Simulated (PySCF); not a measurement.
## Sn²⁺: atomic calculation

- system: Sn²⁺, configuration 1s2 2s2 2p6 3s2 3p6 3d10 4s2 4p6 4d9 5s2 6s1, multiplicity 1.
- method: unrestricted LDA, dyall-av2z, non-relativistic, point nucleus (PySCF)

### Input
```python
from pyscf import gto, scf, dft, mp, cc
import basis_set_exchange as bse
mol = gto.M(atom="Sn 0 0 0", charge=2, spin=0, symmetry="D2h",
            basis=gto.basis.parse(bse.get_basis("dyall-av2z", elements=["Sn"], fmt="nwchem")))
mf = dft.UKS(mol, xc="LDA,VWN")
mf.irrep_nelec = {'Ag': (9, 9), 'B1g': (2, 2), 'B2g': (2, 2), 'B3g': (2, 2), 'B1u': (3, 3), 'B2u': (3, 3), 'B3u': (3, 3)}
mf.kernel()
```

The script is an equivalent of what the driver set up; the driver started from orbitals of its own, so the log can be shorter than this script's would be, and it computed the properties (radii, ⟨L²⟩, response) afterwards. It held the occupations shell by shell, which the script's counts by irreducible representation don't always enforce.

### Output (extracts)
```
damping factor = 0
level_shift factor = 0
DIIS = <class 'pyscf.scf.diis.CDIIS'>
diis_start_cycle = 1
diis_space = 10
diis_damp = 0
SCF conv_tol = 1e-09
SCF conv_tol_grad = None
number electrons alpha = 24  beta = 24
XC functionals = LDA,VWN
    P. A. M. Dirac.,  Math. Proc. Cambridge Philos. Soc. 26, 376 (1930)
    F. Bloch.,  Z. Phys. 57, 545 (1929)
    S. H. Vosko, L. Wilk, and M. Nusair.,  Can. J. Phys. 58, 1200 (1980)
cycle= 1 E= -6017.69724264231  delta_E= -0.0504  |g|= 0.0638  |ddm|= 1.48
cycle= 2 E= -6017.69729639542  delta_E= -5.38e-05  |g|= 0.0186  |ddm|= 0.0648
cycle= 3 E= -6017.69730114508  delta_E= -4.75e-06  |g|= 0.00379  |ddm|= 0.0721
cycle= 4 E= -6017.69729905427  delta_E= 2.09e-06  |g|= 0.0014  |ddm|= 0.0646
cycle= 5 E= -6017.69729436516  delta_E= 4.69e-06  |g|= 0.000233  |ddm|= 0.0383
cycle= 6 E= -6017.69729380529  delta_E= 5.6e-07  |g|= 1.41e-05  |ddm|= 0.00947
cycle= 7 E= -6017.6972938052  delta_E= 8.37e-11  |g|= 2.17e-06  |ddm|= 0.000144
converged SCF energy = -6017.6972938052  <S^2> = 1.0001256  2S+1 = 2.2361803
```

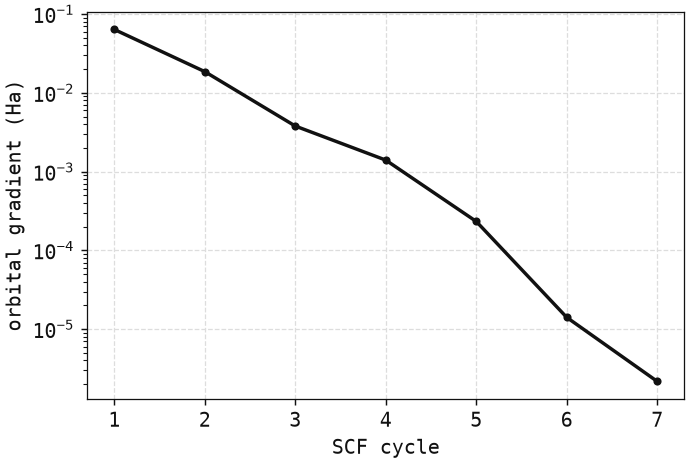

*Convergence: orbital gradient against the SCF cycle.*

The residual falls at every step. It goes from 0.064 to 2.2×10⁻⁶ in 7 steps.

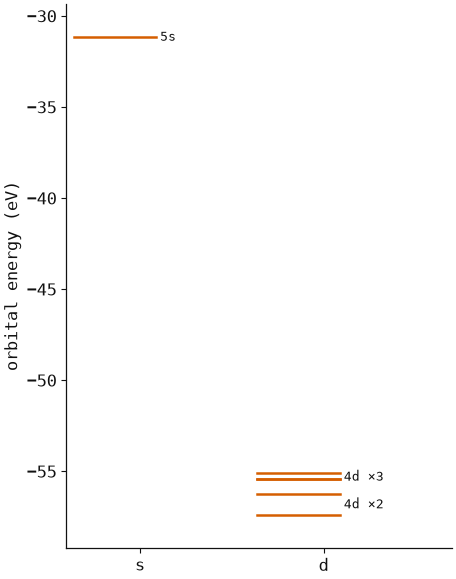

*Orbital energies of the mean field, from the top down to −57.4 eV, by angular momentum; ×n counts the orbitals under one label. Empty levels that the record names by l alone aren't drawn.*

The highest filled orbital is 6s at −11.6 eV, the lowest empty one d at −55.6 eV.

### Key numbers

- outcome: converged
- total energy: −6017.6973 hartree
- kinetic energy: 6014.3156 hartree
- ⟨S²⟩: 1.000
- ⟨L²⟩: 6.00
- SCF iterations: 7
- hardware: 1 CPU thread, shared host
- CPU time: 1.1 s (integrals apart)

### Notes

The driver held the occupations shell by shell, and empty d and p levels lie below the filled 6s. The script shown fixes the counts by irreducible representation only, so by itself it can fall to another configuration. Relativity is left out, which matters for an atom this heavy. This is not the ground configuration of the species. ⟨S²⟩ is 1.00 where a pure state of this multiplicity has 0.00, so the determinant is spin-contaminated.
